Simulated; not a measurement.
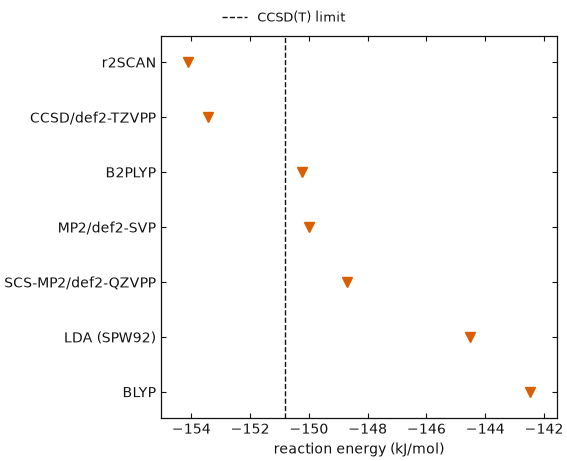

Electronic reaction energy of NaHO ([OH][Na]) + HCl (Cl) → NaCl ([Na][Cl]) + H₂O (O) (SMILES in brackets) at several levels (functionals in def2-TZVPP unless a basis is named), isolated molecules at PBE0-D4 triple-zeta geometries, minima by their frequencies, no zero-point or thermal terms. The line is frozen-core CCSD(T) at the basis limit (MP2 extrapolated from triple and quadruple zeta, plus CCSD(T) less MP2 in a smaller set). B2PLYP holds a correlation term that converges slowly with the basis, so part of the distance to the limit is basis error. No dispersion term is added to B2PLYP. The distance of CCSD/def2-TZVPP, MP2/def2-SVP and SCS-MP2/def2-QZVPP to the limit includes basis error.

### What do zero-point energy and temperature add?

Zero-point change 11.1 kJ/mol; at 298.15 K and 1 bar the CCSD(T) limit plus thermal terms gives an enthalpy of reaction of −141.1 and a free energy of −139.7 kJ/mol (harmonic PBE0-D4 modes, ideal gas).

### Give the values.

```csv
level,kJ/mol,less CCSD(T) limit
r2SCAN,−154.1,−3.3
CCSD/def2-TZVPP,−153.4,−2.6
B2PLYP,−150.2,0.6
MP2/def2-SVP,−150.0,0.8
SCS-MP2/def2-QZVPP,−148.7,2.1
LDA (SPW92),−144.5,6.3
BLYP,−142.5,8.3
CCSD(T) limit,−150.8,0.0
```

Caveats: outer-core shells are correlated without core-valence functions, which makes the correlated values less sure.
